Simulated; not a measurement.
# ScF3: what a guessed cell relaxes into, part 2 of 3

Aim: relax a trial structure of ScF3 and see where it ends.

DFT PBE, scalar-relativistic, plane waves, PAW. The steps go on from the part before.

### 4 Coarse relaxation

Input file input.yaml:

```yaml
crystal:
  lattice:
    - [2.10645505, 1.21616239, 4.05438808]
    - [-2.10645505, 1.21616239, 4.05438808]
    - [0.0, -2.43232478, 4.05438808]
  atoms:
    - { symbol: Sc, position: [0.5, 0.5, 0.5] }
    - { symbol: F, position: [0.1555923, 0.1555923, 0.1555923] }
    - { symbol: F, position: [0.8444077, 0.8444077, 0.8444077] }
    - { symbol: F, position: [0.0, 0.0, 0.0] }
basis:
  ecutwfc: 420
kpoints:
  mp_grid: { grid: [6, 6, 6] }
hamiltonian:
  xc: pbe
scf:
  occupations: { method: gaussian, width: 0.1 }
  lower_state_search: "off"
output:
  forces: true
  stress: true
  eigenvalues: true
relax:
  adjacent_minimum: "off"
  f_tol: 0.04
  max_steps: 70
  cell: { stress_tol: 0.4 }
```

Launch:

```console
> dft run input.yaml --threads 1 --pin off --max-ram 2560MiB --backend cpu --events-out ev --progress --plain --runs-dir out
```

The program printed:

```text
Warning: RAYON_NUM_THREADS=1 ignored (pool sized by the plan → 1); use --threads N
Engine: dft, x86_64-unknown-linux-gnu
Pseudopotentials: kind: paw
Pseudopotential: Sc, paw, valence charge 11, recommended cutoff 420 eV (normal), Sc.paw
Pseudopotential: F, paw, valence charge 7, recommended cutoff 420 eV (normal), F.paw
Functional definition: PBE
  parameter kappa = 0.804
  parameter beta = 0.06672455060314922
  exchange = pbe_x(kappa = kappa, mu = beta*pi^2/3)
  correlation = pbe_c(beta = beta)
Crystal: 4 atoms, lattice volume = 62.319 Å³
Basis set: ecut = 420 eV, 1225 PW (Γ), exchange–correlation on 64×64×64 points (8 copies of the dense FFT grid, shifted against one another)
Bands: 20, of which v1, the nominal top of the filled ones, is band 16 counted from 1 (15 counted from 0)
Symmetry: 12 space group operations
Space group: R-3m (ITA 166), of the structure as read, at distance tolerance 4.0e-5 Å
k-points: 32 of 216
Non-local potential: Sc, projectors of the file, l = 0: 3, l = 1: 2, l = 2: 3, l = 3: 1
Non-local potential: F, projectors of the file, l = 0: 2, l = 1: 2, l = 2: 1
PAW form: soft (Blöchl's): semilocal exchange-correlation on the pseudo side does not see the compensation charge
PAW one-centre angular grid: Sc, 590 points (default); XC on 64 Gauss nodes
PAW one-centre angular grid: F, 110 points (default); XC on 64 Gauss nodes
Initial density: superposition of atomic densities (neutral atoms: chi_scale 0, normalization atom), corrected by the library's trained network
Initial wavefunctions: pseudopotential atomic-orbital guess
Functional: x = pbe(κ = 0.804, μ = 0.2195149727645171), c = pbe(β = 0.06672455060314922)
SCF iter   1: F=—  HF=-4560.903955 eV  |F-HF|=—  |Δ(HF+E_count)|=         —  Δρ=1.18e-2  dr2=9.31e-2  ethr=1.77e-3  ⟨swp⟩=4.5  Hψ=2347  notcnv=0
preconditioner: auto → none  [insulator: Δε(μ)=0.205 eV  Ē_g=9.404 eV  σ=0.100 eV  W_gap=0.68  n_scr=14 (ndim 8)  ℏωp=23.0 eV  f_vac=0.187  D(μ)=0.31/eV (n_scr^D=0)  ε∞_Penn≈7.0]
SCF iter   2: F=—  HF=-4561.158363 eV  |F-HF|=—  |Δ(HF+E_count)|=   2.54e-1  Δρ=1.20e-1  dr2=1.00e1  ethr=2.91e-4  ⟨swp⟩=2.1  Hψ=1401  notcnv=0  recentre
preconditioner: auto → LDOS  [metal: Δε(μ)=0.017 eV  Ē_g=8.854 eV  σ=0.100 eV  W_gap=0.10  n_scr=14 (ndim 8)  ℏωp=23.0 eV  f_vac=0.181  D(μ)=11.08/eV (n_scr^D=192)  β→1.0]
SCF iter   3: F=—  HF=-4560.902099 eV  |F-HF|=—  |Δ(HF+E_count)|=   2.56e-1  Δρ=9.92e-3  dr2=6.63e-2  ethr=2.91e-4  ⟨swp⟩=2.1  Hψ=1307  notcnv=0
SCF iter   4: F=—  HF=-4560.897807 eV  |F-HF|=—  |Δ(HF+E_count)|=   4.29e-3  Δρ=6.97e-3  dr2=2.91e-2  ethr=2.07e-4  ⟨swp⟩=1.0  Hψ=880  notcnv=0
SCF iter   5: F=—  HF=-4560.895393 eV  |F-HF|=—  |Δ(HF+E_count)|=   2.41e-3  Δρ=4.24e-3  dr2=4.98e-3  ethr=9.08e-5  ⟨swp⟩=1.1  Hψ=643  notcnv=0
SCF iter   6: F=—  HF=-4560.903719 eV  |F-HF|=—  |Δ(HF+E_count)|=   8.33e-3  Δρ=1.36e-2  dr2=1.27e-1  ethr=1.56e-5  ⟨swp⟩=2.0  Hψ=1280  notcnv=0  recentre
SCF iter   7: F=—  HF=-4560.895855 eV  |F-HF|=—  |Δ(HF+E_count)|=   7.86e-3  Δρ=2.54e-3  dr2=4.11e-3  ethr=1.56e-5  ⟨swp⟩=2.4  Hψ=986  notcnv=0
SCF iter   8: F=—  HF=-4560.895650 eV  |F-HF|=—  |Δ(HF+E_count)|=   2.05e-4  Δρ=1.29e-3  dr2=1.13e-3  ethr=1.28e-5  ⟨swp⟩=1.0  Hψ=648  notcnv=0
SCF iter   9: F=—  HF=-4560.895577 eV  |F-HF|=—  |Δ(HF+E_count)|=   7.26e-5  Δρ=1.99e-4  dr2=2.75e-5  ethr=3.54e-6  ⟨swp⟩=1.1  Hψ=643  notcnv=0
SCF iter  10: F=—  HF=-4560.896236 eV  |F-HF|=—  |Δ(HF+E_count)|=   6.59e-4  Δρ=2.21e-5  dr2=1.40e-7  ethr=8.58e-8  ⟨swp⟩=2.0  Hψ=896  notcnv=0
SCF iter  11: F=-4560.896236 eV  HF=-4560.896236 eV  |F-HF|=9.37e-9  |Δ(HF+E_count)|=   3.45e-8  Δρ=1.05e-5  dr2=3.24e-8  ethr=3.13e-10  ⟨swp⟩=3.9  Hψ=1952  notcnv=0
SCF 1 converged in 11 iterations: F = -4560.896236 eV  dr2 = 3.24e-8
relax step   1: F+E_penalty+E_count = -4560.89623595 eV  Δ(F+E_penalty+E_count) = +0.000e0 eV  max|allowed force component| = 4.641e0 eV/Å  Δτ_max = 0.0000 Å  P = -5.429 GPa  Ω = 62.319 Å³  (11 SCF iters, dr2 threshold 1.00e-7 eV, accepted)
Crystal: 4 atoms, lattice volume = 58.014 Å³
Basis set: ecut = 420 eV, 1141 PW (Γ), exchange–correlation on 64×64×64 points (8 copies of the dense FFT grid, shifted against one another)
Initial density: handed on by an earlier stage of this run
Initial wavefunctions: those handed on with the density
iter 1 solved again at ethr=9.20e-4 eV; its pass at ethr=3.10e-3 eV (dr2=2.94e-1 eV) is discarded
SCF iter   1: F=—  HF=-4563.533065 eV  |F-HF|=—  |Δ(HF+E_count)|=         —  Δρ=2.50e-2  dr2=2.93e-1  ethr=9.20e-4  ⟨swp⟩=1.0  Hψ=3874  notcnv=0
preconditioner: auto → none  [insulator: Δε(μ)=1.488 eV  Ē_g=10.079 eV  σ=0.100 eV  W_gap=1.00  n_scr=14 (ndim 8)  ℏωp=23.9 eV  f_vac=0.151  D(μ)=0.00/eV (n_scr^D=0)  ε∞_Penn≈6.6]
SCF iter   2: F=—  HF=-4563.544561 eV  |F-HF|=—  |Δ(HF+E_count)|=   1.15e-2  Δρ=3.25e-2  dr2=5.61e-1  ethr=9.14e-4  ⟨swp⟩=2.0  Hψ=1249  notcnv=0
SCF iter   3: F=—  HF=-4563.464990 eV  |F-HF|=—  |Δ(HF+E_count)|=   7.96e-2  Δρ=8.57e-3  dr2=1.64e-2  ethr=9.14e-4  ⟨swp⟩=2.0  Hψ=1092  notcnv=0
SCF iter   4: F=—  HF=-4563.465258 eV  |F-HF|=—  |Δ(HF+E_count)|=   2.69e-4  Δρ=5.33e-3  dr2=1.21e-2  ethr=5.14e-5  ⟨swp⟩=2.0  Hψ=1019  notcnv=0
SCF iter   5: F=—  HF=-4563.463547 eV  |F-HF|=—  |Δ(HF+E_count)|=   1.71e-3  Δρ=1.86e-3  dr2=1.94e-3  ethr=3.77e-5  ⟨swp⟩=1.8  Hψ=919  notcnv=0
SCF iter   6: F=—  HF=-4563.463440 eV  |F-HF|=—  |Δ(HF+E_count)|=   1.08e-4  Δρ=1.12e-3  dr2=9.06e-4  ethr=6.05e-6  ⟨swp⟩=2.0  Hψ=1148  notcnv=0
SCF iter   7: F=—  HF=-4563.463333 eV  |F-HF|=—  |Δ(HF+E_count)|=   1.07e-4  Δρ=6.47e-4  dr2=3.08e-4  ethr=2.83e-6  ⟨swp⟩=1.0  Hψ=640  notcnv=0
SCF iter   8: F=—  HF=-4563.463255 eV  |F-HF|=—  |Δ(HF+E_count)|=   7.80e-5  Δρ=1.80e-4  dr2=2.49e-5  ethr=9.61e-7  ⟨swp⟩=1.6  Hψ=687  notcnv=0
SCF iter   9: F=—  HF=-4563.463250 eV  |F-HF|=—  |Δ(HF+E_count)|=   4.51e-6  Δρ=3.82e-5  dr2=1.10e-6  ethr=7.77e-8  ⟨swp⟩=1.7  Hψ=766  notcnv=0
SCF iter  10: F=-4563.463250 eV  HF=-4563.463250 eV  |F-HF|=1.37e-9  |Δ(HF+E_count)|=   2.06e-7  Δρ=1.71e-6  dr2=1.63e-9  ethr=1.25e-9  ⟨swp⟩=5.0  Hψ=2631  notcnv=0
SCF 2 converged in 10 iterations: F = -4563.463250 eV  dr2 = 1.63e-9
relax step   2: F+E_penalty+E_count = -4563.46325027 eV  Δ(F+E_penalty+E_count) = -2.567e0 eV  max|allowed force component| = 2.539e0 eV/Å  Δτ_max = 0.1740 Å  P = -9.286 GPa  Ω = 58.014 Å³  energy of the carried Pulay correction = +1.623e-2 eV  (10 SCF iters, dr2 threshold 4.00e-7 eV, accepted)
Crystal: 4 atoms, lattice volume = 52.873 Å³
Basis set: ecut = 420 eV, 1005 PW (Γ), exchange–correlation on 64×64×64 points (8 copies of the dense FFT grid, shifted against one another)
iter 1 solved again at ethr=1.42e-4 eV; its pass at ethr=3.10e-3 eV (dr2=4.53e-2 eV) is discarded
SCF iter   1: F=—  HF=-4564.768358 eV  |F-HF|=—  |Δ(HF+E_count)|=         —  Δρ=1.55e-2  dr2=4.55e-2  ethr=1.42e-4  ⟨swp⟩=1.0  Hψ=4095  notcnv=0
preconditioner: auto → none  [insulator: Δε(μ)=1.802 eV  Ē_g=14.718 eV  σ=0.100 eV  W_gap=1.00  n_scr=14 (ndim 8)  ℏωp=28.0 eV  f_vac=0.129  D(μ)=0.00/eV (n_scr^D=0)  ε∞_Penn≈4.6]
SCF iter   2: F=—  HF=-4564.765081 eV  |F-HF|=—  |Δ(HF+E_count)|=   3.28e-3  Δρ=8.82e-3  dr2=2.25e-2  ethr=1.42e-4  ⟨swp⟩=2.0  Hψ=1088  notcnv=0
SCF iter   3: F=—  HF=-4564.763473 eV  |F-HF|=—  |Δ(HF+E_count)|=   1.61e-3  Δρ=5.39e-3  dr2=8.22e-3  ethr=7.02e-5  ⟨swp⟩=2.0  Hψ=1229  notcnv=0
SCF iter   4: F=—  HF=-4564.762936 eV  |F-HF|=—  |Δ(HF+E_count)|=   5.37e-4  Δρ=2.08e-3  dr2=8.95e-4  ethr=2.57e-5  ⟨swp⟩=2.0  Hψ=736  notcnv=0
SCF iter   5: F=—  HF=-4564.763153 eV  |F-HF|=—  |Δ(HF+E_count)|=   2.17e-4  Δρ=6.07e-4  dr2=1.12e-4  ethr=2.80e-6  ⟨swp⟩=2.7  Hψ=983  notcnv=0
SCF iter   6: F=—  HF=-4564.763137 eV  |F-HF|=—  |Δ(HF+E_count)|=   1.66e-5  Δρ=1.24e-4  dr2=3.58e-6  ethr=3.50e-7  ⟨swp⟩=2.1  Hψ=859  notcnv=0
SCF iter   7: F=-4564.763139 eV  HF=-4564.763139 eV  |F-HF|=1.12e-7  |Δ(HF+E_count)|=   2.05e-6  Δρ=2.28e-5  dr2=1.19e-7  ethr=1.25e-9  ⟨swp⟩=3.0  Hψ=2537  notcnv=0
SCF 3 converged in 7 iterations: F = -4564.763139 eV  dr2 = 1.19e-7
relax step   3: F+E_penalty+E_count = -4564.76313883 eV  Δ(F+E_penalty+E_count) = -1.300e0 eV  max|allowed force component| = 1.769e0 eV/Å  Δτ_max = 0.1312 Å  P = -5.054 GPa  Ω = 52.873 Å³  energy of the carried Pulay correction = +3.720e-2 eV  (7 SCF iters, dr2 threshold 4.00e-7 eV, accepted)
[... 12 lines left out ...]
relax step   4: F+E_penalty+E_count = -4565.57598050 eV  Δ(F+E_penalty+E_count) = -8.128e-1 eV  max|allowed force component| = 1.329e0 eV/Å  Δτ_max = 0.1947 Å  P = -0.191 GPa  Ω = 47.926 Å³  energy of the carried Pulay correction = +5.924e-2 eV  (7 SCF iters, dr2 threshold 4.00e-7 eV, accepted)
[... 12 lines left out ...]
relax step   5: F+E_penalty+E_count = -4565.93569038 eV  Δ(F+E_penalty+E_count) = -3.597e-1 eV  max|allowed force component| = 3.655e-1 eV/Å  Δτ_max = 0.2000 Å  P = +2.570 GPa  Ω = 44.167 Å³  energy of the carried Pulay correction = +7.737e-2 eV  (7 SCF iters, dr2 threshold 4.00e-7 eV, accepted)
[... 11 lines left out ...]
relax step   6: F+E_penalty+E_count = -4565.94983699 eV  Δ(F+E_penalty+E_count) = -1.415e-2 eV  max|allowed force component| = 4.628e-2 eV/Å  Δτ_max = 0.0413 Å  P = -0.184 GPa  Ω = 44.653 Å³  energy of the carried Pulay correction = +7.495e-2 eV  (6 SCF iters, dr2 threshold 4.00e-7 eV, accepted)
[... 9 lines left out ...]
relax step   7: F+E_penalty+E_count = -4565.95058011 eV  Δ(F+E_penalty+E_count) = -7.431e-4 eV  max|allowed force component| = 1.028e-3 eV/Å  Δτ_max = 0.0037 Å  P = -0.012 GPa  Ω = 44.558 Å³  energy of the carried Pulay correction = +7.542e-2 eV  (4 SCF iters, dr2 threshold 4.00e-7 eV, accepted)
[... 11 lines left out ...]
relax step   8: F+E_penalty+E_count = -4565.93657530 eV  Δ(F+E_penalty+E_count) = +1.400e-2 eV  max|allowed force component| = 3.339e-4 eV/Å  Δτ_max = 0.0000 Å  P = -0.728 GPa  Ω = 44.558 Å³  stress off target by 8.46e-1 GPa  SCF on the basis re-selected at this cell (its energy is not comparable with the rows above)  (7 SCF iters)
[... 11 lines left out ...]
relax step   9: F+E_penalty+E_count = -4565.93874686 eV  Δ(F+E_penalty+E_count) = -2.172e-3 eV  max|allowed force component| = 3.085e-4 eV/Å  Δτ_max = 0.0038 Å  P = -0.005 GPa  Ω = 44.260 Å³  energy of the carried Pulay correction = +1.527e-3 eV  (6 SCF iters, dr2 threshold 4.00e-7 eV, accepted)
iter 1 solved again at ethr=2.60e-8 eV; its pass at ethr=3.10e-3 eV (dr2=8.33e-6 eV) is discarded
SCF iter   1: F=—  HF=-4565.937379 eV  |F-HF|=—  |Δ(HF+E_count)|=         —  Δρ=7.67e-5  dr2=4.02e-7  ethr=2.60e-8  ⟨swp⟩=2.7  Hψ=4371  notcnv=0
preconditioner: auto → none  [insulator: Δε(μ)=3.459 eV  Ē_g=15.619 eV  σ=0.100 eV  W_gap=1.00  n_scr=14 (ndim 8)  ℏωp=30.6 eV  f_vac=0.053  D(μ)=0.00/eV (n_scr^D=0)  ε∞_Penn≈4.8]
SCF iter   2: F=—  HF=-4565.937459 eV  |F-HF|=—  |Δ(HF+E_count)|=   8.00e-5  Δρ=3.45e-5  dr2=2.47e-7  ethr=1.25e-9  ⟨swp⟩=2.0  Hψ=1106  notcnv=0
SCF iter   3: F=—  HF=-4565.937459 eV  |F-HF|=—  |Δ(HF+E_count)|=   4.11e-8  Δρ=2.35e-5  dr2=8.71e-8  ethr=7.72e-10  ⟨swp⟩=2.0  Hψ=956  notcnv=0
SCF iter   4: F=—  HF=-4565.937459 eV  |F-HF|=—  |Δ(HF+E_count)|=   5.40e-9  Δρ=5.23e-6  dr2=6.54e-9  ethr=2.72e-10  ⟨swp⟩=2.0  Hψ=960  notcnv=0
SCF iter   5: F=-4565.937459 eV  HF=-4565.937459 eV  |F-HF|=5.18e-11  |Δ(HF+E_count)|=  6.18e-11  Δρ=1.70e-6  dr2=5.99e-10  ethr=8.00e-12  ⟨swp⟩=4.0  Hψ=2074  notcnv=0
SCF 10 converged in 5 iterations: F = -4565.937459 eV  dr2 = 5.99e-10
relax step  10: F+E_penalty+E_count = -4565.93745861 eV  Δ(F+E_penalty+E_count) = +1.288e-3 eV  max|allowed force component| = 3.402e-4 eV/Å  Δτ_max = 0.0000 Å  P = -0.068 GPa  Ω = 44.260 Å³  stress off target by 9.88e-2 GPa  SCF on the basis re-selected at this cell (its energy is not comparable with the rows above)  (5 SCF iters)
basis re-selected at this cell: Δ(F+E_penalty+E_count) = +1.288e-3 eV, ΔP = -0.062 GPa vs the last step (what re-selecting the basis moved, of the pressure what is left beyond the Pulay correction that the steps carried, after the strain that the cell walked since its last selection, with what the two solves' SCF thresholds leave and, on support functions, any second-order correction that the steps lacked; it is no measure of the basis error at this ecutwfc). This SCF's stress stands 9.88e-2 GPa from its target on what of the cell is left free (relax.cell.stress_tol is 4.00e-1 GPa) and its largest allowed force component is 3.40e-4 eV/Å (relax.f_tol is 4.00e-2 eV/Å): within both
SCF converged after 5 iterations
Free energy (F): -4565.937459 eV
Harris-Foulkes:  -4565.937459 eV  (|F-HF|=5.18e-11)
Internal energy: -4565.937459 eV  (E = F + TS)
E sigma→0 (E₀):  -4565.937459 eV
Fermi energy:    7.748391 eV
--- Per-component energies (eV) ---
  E_band       = -248.705647
  E_kinetic    = 880.279189
  E_local      = -2342.685437  (includes V_loc(G=0)·N_el)
  E_nonlocal   = 296.295182
  E_hartree    = 832.782354
  E_xc         = -345.242510
  E_vxc        = -438.002662  (∫ρ·V_xc dr)
  E_paw        = -1554.413178  (= ΣΔE_a)
  E_vpaw       = -310.162489  (= ΣTr[D̂ρ^β])
  E_aug_tail   = 0.006224  (compensation charges beyond the density's cutoff)
  E_ewald      = -2332.959283
  E_smearing   = -0.000000  (= −TS)
  E_closure    = 0.000000  (closes the sum)
  Σ components = -4565.937459   (vs F -4565.937459, Δ=0.00e0)
--- Forces (eV/Å), atoms counted from 1 ---
  atom   1  Sc    -0.00000000     0.00000000    -0.00000000
  atom   2  F      0.00000000    -0.00000000     0.00034015
  atom   3  F     -0.00000000     0.00000000    -0.00034015
  atom   4  F     -0.00000000     0.00000000     0.00000000
  max |Σ_I F_I| component: 1.16e-18 eV/Å
--- Stress (GPa, compression-positive) ---
       -0.052110       0.000000       0.000000
        0.000000      -0.052110       0.000000
        0.000000       0.000000      -0.098818
  P = ⅓ Tr σ = -0.0677 GPa (-0.677 kbar)
--- Band table (eV; the first three rows and the last of 32) ---
  k-point 0: bands = ["-43.2153", "-21.8294", "-21.6359", "-21.6359", "-16.9123", "-15.5074", "-12.9264", "0.4792", "0.4792", "2.0779", "2.5253", "3.1235", "3.1235", "5.7831", "5.7831", "6.0198", "9.4790", "9.4790", "10.0052", "12.2121"]
  k-point 1: bands = ["-43.2099", "-21.8163", "-21.7705", "-21.6479", "-16.6628", "-15.6213", "-12.9351", "0.6548", "0.6820", "1.8160", "2.6992", "2.9447", "3.0719", "5.6239", "5.7482", "5.9627", "9.6650", "9.7037", "10.0080", "11.8214"]
  k-point 2: bands = ["-43.1992", "-22.0183", "-21.7805", "-21.6716", "-16.2234", "-15.7981", "-12.9592", "0.6903", "1.1907", "1.7309", "2.5090", "2.6171", "3.1949", "5.5406", "5.6970", "5.9441", "9.8451", "9.9577", "10.2477", "10.9762"]
  k-point 31: bands = ["-43.2148", "-21.8489", "-21.6365", "-21.6365", "-16.7972", "-15.5838", "-12.9991", "0.4599", "0.4599", "2.4634", "2.8759", "3.1490", "3.1490", "5.1200", "5.6796", "5.6796", "9.7993", "9.7993", "10.2387", "12.2095"]
--- Relaxed structure (8 steps of the walk, 8 accepted, 2 SCFs on fresh bases) ---
  F+E_penalty+E_count = -4565.93745861 eV   max|allowed force component| = 3.402e-4 eV/Å   (the final SCF, on the basis selected at the relaxed cell)
  cell:  # Å, volume = 44.2601 Å³
    - [1.7773269398810225, 1.026140187178282, 4.04470949941945]
    - [-1.7773269398810225, 1.026140187178282, 4.04470949941945]
    - [9.399403648434677e-34, -2.0522803743565645, 4.04470949941945]
  atoms:
    - { symbol: Sc, position: [0.49999999999999994, 0.49999999999999994, 0.49999999999999994] }
    - { symbol: F, position: [0.21654430282698076, 0.21654430282698076, 0.21654430282698073] }
    - { symbol: F, position: [0.7834556971730192, 0.7834556971730192, 0.7834556971730192] }
    - { symbol: F, position: [8.789073648046475e-34, 9.789091612366132e-34, 1.5623532569135314e-33] }
```

Run time: 17 s. Hardware: 1 thread of AMD EPYC 7R43 (Zen 3), shared host; peak memory 0.41 GiB.

Step by step:

| step | energy from step 1 (eV/cell) | largest force component (eV/Å) | pressure (GPa) | volume (Å³) |
| --- | --- | --- | --- | --- |
| 1 | 0.0000 | 4.6409 | -5.43 | 62.32 |
| 2 | -2.5670 | 2.5394 | -9.29 | 58.01 |
| 3 | -3.8669 | 1.7694 | -5.05 | 52.87 |
| 4 | -4.6797 | 1.3295 | -0.19 | 47.93 |
| 5 | -5.0395 | 0.3655 | 2.57 | 44.17 |
| 6 | -5.0536 | 0.0463 | -0.18 | 44.65 |
| 7 | -5.0543 | 0.0010 | -0.01 | 44.56 |
| 8 | -5.0403 | 0.0003 | -0.73 | 44.56 |
| 9 | -5.0425 | 0.0003 | -0.01 | 44.26 |
| 10 | -5.0412 | 0.0003 | -0.07 | 44.26 |

Step 1 is the start. Steps 8, 10 each repeat the geometry before them on a plane-wave basis chosen anew, so the energy can jump there without any move.

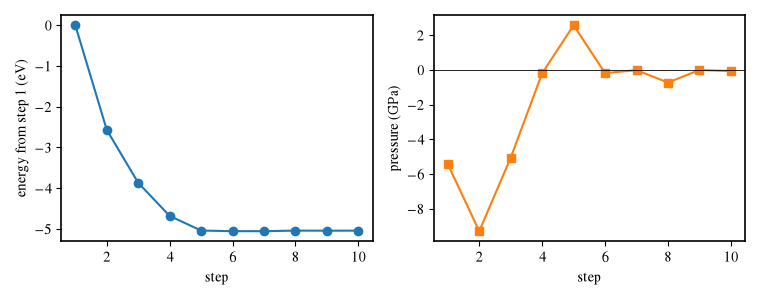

Energy and pressure along the relaxation.

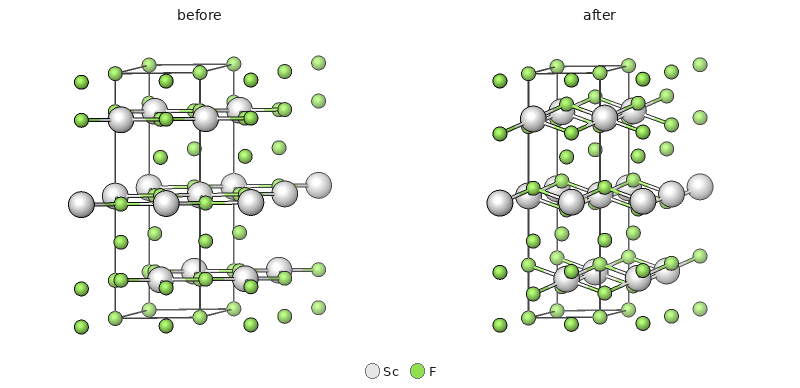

The structure before (left) and after (right) the relaxation, drawn at the same scale.

Lengths and angles in the start's conventional setting:

|  | before | after | change |
| --- | --- | --- | --- |
| a (Å) | 4.213 | 3.555 | -15.6 % |
| b (Å) | 4.213 | 3.555 | -15.6 % |
| c (Å) | 12.163 | 12.134 | -0.2 % |
| volume (Å³/atom) | 15.58 | 11.07 | -29.0 % |
| shortest distance (Å) | 1.892 | 2.140 | +13.1 % |
| space group (0.01 Å) | R-3m | R-3m | same |

The run keeps the 12 symmetry operations of the start, so it could not have lowered the symmetry.

[end of part 2 of 3]
